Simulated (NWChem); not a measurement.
# Run report: C₃H₉FSi, energy and gradient calculation

The run: energy and gradient calculation of C₃H₉FSi. Method and program: HF/STO-3G, RHF (NWChem 7.3.0).

The geometry comes from this level: PBE0-D4/def2-TZVP.

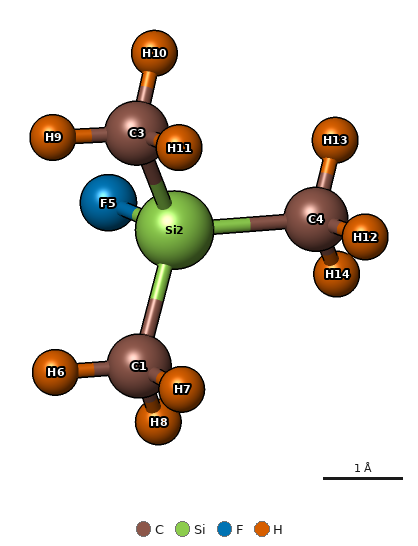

Figure 1. The input geometry (ball-and-stick view, seen at a tilt; atoms are numbered from 1 in the order of the input). Bond lengths as drawn: C–H 1.09 Å, C–Si 1.86 Å and F–Si 1.61 Å.

The input
```
start c3h9fsi
memory stack 880 mb heap 220 mb global 1100 mb

geometry noautosym nocenter noautoz
C       -1.684200       0.556400       0.162000
Si       0.117800       0.334500      -0.244100
C        1.174300       0.370800       1.286800
C        0.410000      -1.208700      -1.241400
F        0.559500       1.586900      -1.160100
H       -1.852300       1.488800       0.706600
H       -2.046200      -0.266300       0.785200
H       -2.291400       0.581600      -0.746200
H        1.031400       1.301900       1.840900
H        2.234400       0.287200       1.034700
H        0.921300      -0.458600       1.953300
H        0.129900      -2.098800      -0.670900
H        1.463100      -1.304700      -1.517200
H       -0.180400      -1.200000      -2.160900
end

basis spherical bse
C library STO-3G
Si library STO-3G
F library STO-3G
H library STO-3G
end

scf
thresh 1e-08
maxiter 80
print low
end

task scf gradient
```

Run on 1 thread of Intel Xeon @ 2.50GHz (Skylake/Cascade Lake), 16 GiB of memory available, shared host.

Launched with:
```bash
nwchem c3h9fsi.nw > c3h9fsi.out
```

Output
```
Northwest Computational Chemistry Package (NWChem) 7.3.0
             --------------------------------------------------------

           Job information
           ---------------

    nwchem branch   = 7.3.0
    use scalapack   = T
    input           = c3h9fsi.nw
    prefix          = c3h9fsi.
    data base       = ./c3h9fsi.db
    status          = startup
    nproc           =        1

           Memory information
           ------------------

    heap     =     28835838 doubles =      220.0 Mbytes
    stack    =    115343355 doubles =      880.0 Mbytes
    global   =    144179200 doubles =     1100.0 Mbytes (distinct from heap & stack)
    total    =    288358393 doubles =     2200.0 Mbytes
    verify   = yes
    hardfail = no

           Directory information
           ---------------------

  0 permanent = .
  0 scratch   = .

                                NWChem Input Module
                                -------------------

 Scaling coordinates for geometry "geometry" by  1.889725989
 (inverse scale =  0.529177249)

                             Geometry "geometry" -> ""
                             -------------------------

 Output coordinates in angstroms (scale by  1.889725989 to convert to a.u.)

  No.       Tag          Charge          X              Y              Z
 ---- ---------------- ---------- -------------- -------------- --------------
    1 C                    6.0000    -1.68420000     0.55640000     0.16200000
    2 Si                  14.0000     0.11780000     0.33450000    -0.24410000
    3 C                    6.0000     1.17430000     0.37080000     1.28680000
    4 C                    6.0000     0.41000000    -1.20870000    -1.24140000
    5 F                    9.0000     0.55950000     1.58690000    -1.16010000
    6 H                    1.0000    -1.85230000     1.48880000     0.70660000
    7 H                    1.0000    -2.04620000    -0.26630000     0.78520000
    8 H                    1.0000    -2.29140000     0.58160000    -0.74620000
    9 H                    1.0000     1.03140000     1.30190000     1.84090000
   10 H                    1.0000     2.23440000     0.28720000     1.03470000
   11 H                    1.0000     0.92130000    -0.45860000     1.95330000
   12 H                    1.0000     0.12990000    -2.09880000    -0.67090000
   13 H                    1.0000     1.46310000    -1.30470000    -1.51720000
   14 H                    1.0000    -0.18040000    -1.20000000    -2.16090000

      Atomic Mass
      -----------

      C                 12.000000
      Si                27.976930
      F                 18.998400
      H                  1.007825

 Effective nuclear repulsion energy (a.u.)     251.1452274783

            Nuclear Dipole moment (a.u.)
            ----------------------------
        X                 Y               Z
 ---------------- ---------------- ----------------
    10.3842332798    29.4933314490   -21.5209554483

            XYZ format geometry
            -------------------
    14
 geometry
 C                    -1.68420000     0.55640000     0.16200000
 Si                    0.11780000     0.33450000    -0.24410000
 C                     1.17430000     0.37080000     1.28680000
 C                     0.41000000    -1.20870000    -1.24140000
 F                     0.55950000     1.58690000    -1.16010000
 H                    -1.85230000     1.48880000     0.70660000
 H                    -2.04620000    -0.26630000     0.78520000
 H                    -2.29140000     0.58160000    -0.74620000
 H                     1.03140000     1.30190000     1.84090000
 H                     2.23440000     0.28720000     1.03470000
 H                     0.92130000    -0.45860000     1.95330000
 H                     0.12990000    -2.09880000    -0.67090000
 H                     1.46310000    -1.30470000    -1.51720000
 H                    -0.18040000    -1.20000000    -2.16090000

 ==============================================================================
                                internuclear distances
 ------------------------------------------------------------------------------
       center one      |      center two      | atomic units |  angstroms
 ------------------------------------------------------------------------------
    2 Si               |   1 C                |     3.51578  |     1.86047
    3 C                |   2 Si               |     3.51569  |     1.86042
    4 C                |   2 Si               |     3.51583  |     1.86050
    5 F                |   2 Si               |     3.04865  |     1.61328
    6 H                |   1 C                |     2.06510  |     1.09280
    7 H                |   1 C                |     2.06686  |     1.09374
    8 H                |   1 C                |     2.06504  |     1.09277
    9 H                |   3 C                |     2.06525  |     1.09288
   10 H                |   3 C                |     2.06522  |     1.09287
   11 H                |   3 C                |     2.06676  |     1.09368
   12 H                |   4 C                |     2.06681  |     1.09371
   13 H                |   4 C                |     2.06517  |     1.09284
   14 H                |   4 C                |     2.06502  |     1.09276
 ------------------------------------------------------------------------------
                         number of included internuclear distances:         13
 ==============================================================================

 ==============================================================================
                                 internuclear angles
 ------------------------------------------------------------------------------
        center 1       |       center 2       |       center 3       |  degrees
 ------------------------------------------------------------------------------
    2 Si               |   1 C                |   6 H                |   111.07
    2 Si               |   1 C                |   7 H                |   110.81
    2 Si               |   1 C                |   8 H                |   111.07
    6 H                |   1 C                |   7 H                |   107.87
    6 H                |   1 C                |   8 H                |   108.00
    7 H                |   1 C                |   8 H                |   107.88
    1 C                |   2 Si               |   3 C                |   111.60
    1 C                |   2 Si               |   4 C                |   111.60
    1 C                |   2 Si               |   5 F                |   107.25
    3 C                |   2 Si               |   4 C                |   111.60
    3 C                |   2 Si               |   5 F                |   107.25
    4 C                |   2 Si               |   5 F                |   107.25
    2 Si               |   3 C                |   9 H                |   111.07
    2 Si               |   3 C                |  10 H                |   111.07
    2 Si               |   3 C                |  11 H                |   110.81
    9 H                |   3 C                |  10 H                |   108.00
    9 H                |   3 C                |  11 H                |   107.87
   10 H                |   3 C                |  11 H                |   107.88
    2 Si               |   4 C                |  12 H                |   110.81
    2 Si               |   4 C                |  13 H                |   111.07
    2 Si               |   4 C                |  14 H                |   111.08
   12 H                |   4 C                |  13 H                |   107.87
   12 H                |   4 C                |  14 H                |   107.88
   13 H                |   4 C                |  14 H                |   108.00
 ------------------------------------------------------------------------------
                            number of included internuclear angles:         24
 ==============================================================================

                      Basis "ao basis" -> "" (spherical)
                      -----
  [basis functions not shown]

 Summary of "ao basis" -> "" (spherical)
 ------------------------------------------------------------------------------
       Tag                 Description            Shells   Functions and Types
 ---------------- ------------------------------  ------  ---------------------
 C                           STO-3G                  3        5   2s1p
 Si                          STO-3G                  5        9   3s2p
 F                           STO-3G                  3        5   2s1p
 H                           STO-3G                  1        1   1s

                                 NWChem SCF Module
                                 -----------------

  ao basis        = "ao basis"
  functions       =    38
  atoms           =    14
  closed shells   =    25
  open shells     =     0
  charge          =   0.00
  wavefunction    = RHF
  input vectors   = atomic
  output vectors  = ./c3h9fsi.movecs
  use symmetry    = F
  symmetry adapt  = F

 Forming initial guess at       0.0s

 Starting SCF solution at       0.2s

       Final RHF  results
       ------------------

         Total SCF energy =   -501.183658243649
      One-electron energy =  -1195.055217553299
      Two-electron energy =    442.726331831392
 Nuclear repulsion energy =    251.145227478258

        Time for solution =      4.9s

                              NWChem Gradients Module
                              -----------------------

                         RHF ENERGY GRADIENTS

    atom               coordinates                        gradient
                 x          y          z           x          y          z
   1 C      -3.182677   1.051444   0.306136    0.006566   0.002977  -0.003881
   2 Si      0.222610   0.632113  -0.461282   -0.000891  -0.002586   0.001932
   3 C       2.219105   0.700710   2.431699   -0.001906   0.003426  -0.007189
   4 C       0.774788  -2.284112  -2.345906    0.000350   0.008144   0.000259
   5 F       1.057302   2.998806  -2.192271   -0.001714  -0.004852   0.003547
   6 H      -3.500339   2.813424   1.335280   -0.000491   0.008277   0.004834
   7 H      -3.866757  -0.503234   1.483813   -0.001693  -0.008354   0.005736
   8 H      -4.330118   1.099065  -1.410114   -0.004496  -0.000026  -0.008453
   9 H       1.949063   2.460234   3.478797   -0.001998   0.008433   0.004279
  10 H       4.222404   0.542729   1.955299    0.009074  -0.000912  -0.003157
  11 H       1.741005  -0.866628   3.691202   -0.003590  -0.008186   0.004964
  12 H       0.245475  -3.966157  -1.267817   -0.003060  -0.007162   0.006671
  13 H       2.764858  -2.465525  -2.867092    0.009451  -0.000070  -0.001843
  14 H      -0.340907  -2.267671  -4.083509   -0.005603   0.000893  -0.007700

 Task  times  cpu:        5.9s     wall:        5.9s
 Total times  cpu:        5.9s     wall:        5.9s
```

Summary

```csv
quantity,value
outcome,converged
total energy,−501.183658 hartree
basis functions,38
largest force,0.528 eV/Å
wall time,6.6 s
peak memory,0.098 GiB
```
